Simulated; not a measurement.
CH$_{2}$BrFOSi (SMILES FC1(Br)O[SiH2]1)

Input file:

```
crystal:
  periodic: [false, false, false]
  atoms:
    - {symbol: F, position_ang: [-0.738406, -1.278664, 1.321256]}
    - {symbol: C, position_ang: [0.078120, -0.729801, 0.408619]}
    - {symbol: Br, position_ang: [1.772728, -1.661409, 0.455971]}
    - {symbol: O, position_ang: [-0.498140, -0.662165, -0.855562]}
    - {symbol: Si, position_ang: [-0.156474, 0.912192, -0.331752]}
    - {symbol: H, position_ang: [-1.335061, 1.740933, -0.013994]}
    - {symbol: H, position_ang: [0.938433, 1.610913, -1.030338]}
basis:
  gaussian: {orbitals: def2-TZVPP}
hamiltonian: {xc: pbe0, dispersion: d4}
output: {orbitals: {seedname: orbitals}}
```

Command:

```sh
dft run in.yaml --threads 4 --pin off --events-out ev --progress --plain --max-ram 10444MiB
```

Geometry: PBE0-D4/def2-TZVP.

Level of theory: RKS PBE0-D4/def2-TZVPP.

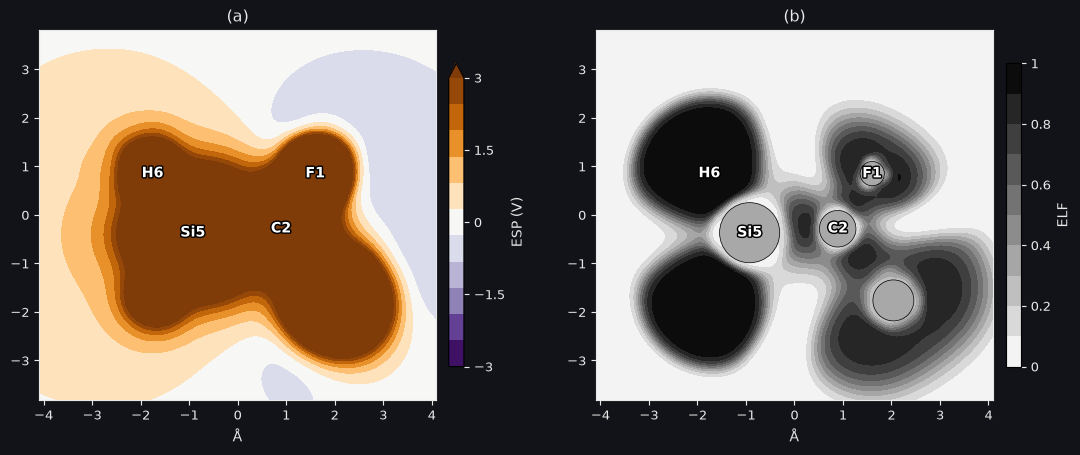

Figure 1. (a) electrostatic potential; (b) electron localisation function on the plane of atoms C2, Si5 and H6. Grey discs cover the atomic cores in the ELF map.

### Describe what can be read from this map.

Atoms in the plane: F, C, Si and H. C–F (1.34 Å): the ELF peaks at about 0.85 between the atoms: a polar covalent bond. C–Si (1.82 Å): the ELF peaks at about 0.85 between the atoms, as expected for localised, covalent bonding. Si–H (1.48 Å): the ELF climbs to about 1 towards the hydrogen, as it does in any bond to H. The ELF also peaks beside Br3 and F1, away from the bonds: lone-pair regions. In this plane, outside the dense part of the molecule, the potential is most negative (−0.7 V) near F1.

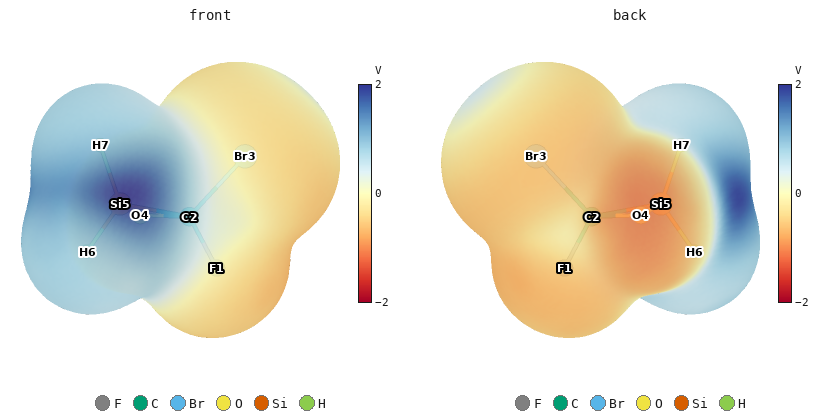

Figure 2. The molecular electrostatic potential painted on the density surface at 0.001 e/bohr³, seen from the front and from behind; red is negative and blue positive.

### Which sites attract a positive test charge, and which a negative one?

A positive charge is drawn to the negative regions and a negative charge to the positive ones. The most negative region (about −1.0 V, or −23 kcal/mol for a unit charge) lies over O4, the most positive (about +1.9 V, or +44 kcal/mol for a unit charge) over Si5. Br3 shows a σ-hole: about +0.4 V, or +9 kcal/mol for a unit charge at the tip opposite its bond, against about −0.5 V, or −12 kcal/mol for a unit charge on its flanks.

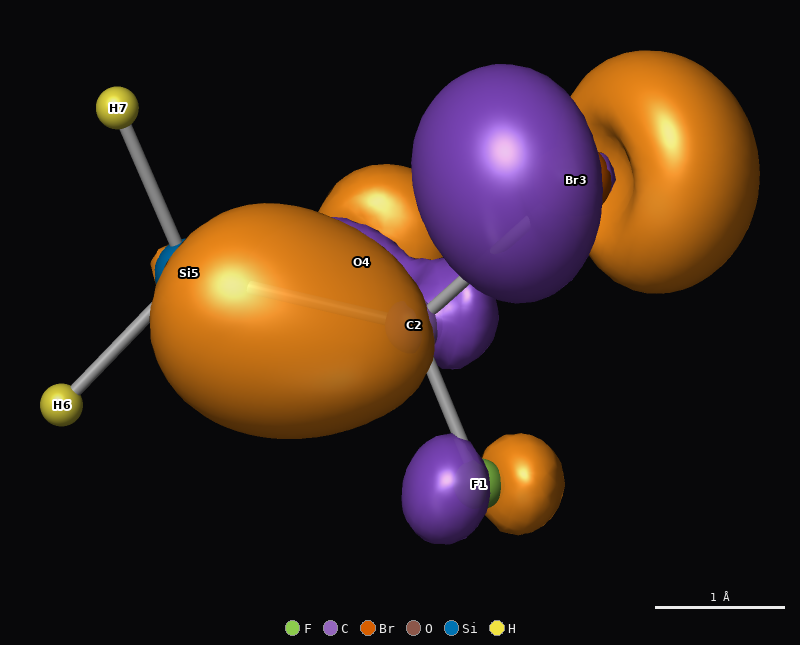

Figure 3. One frontier orbital at ±0.15 Å⁻³ᐟ² (orange and purple are the two phases), seen at a tilt.

### Which orbital is it: HOMO or LUMO?

The HOMO, at −7.74 eV. It lies mainly on Br3 (about 45 %), C2 (about 20 %), Si5 (about 20 %) and O4 (about 15 %).

Run time: the PBE0-D4/def2-TZVPP single point behind this (7 atoms in its input) needed 1.5 s of wall time on 4 threads of Intel Xeon 6975P-C. The host was shared, so the time is rough. The program was a development build.
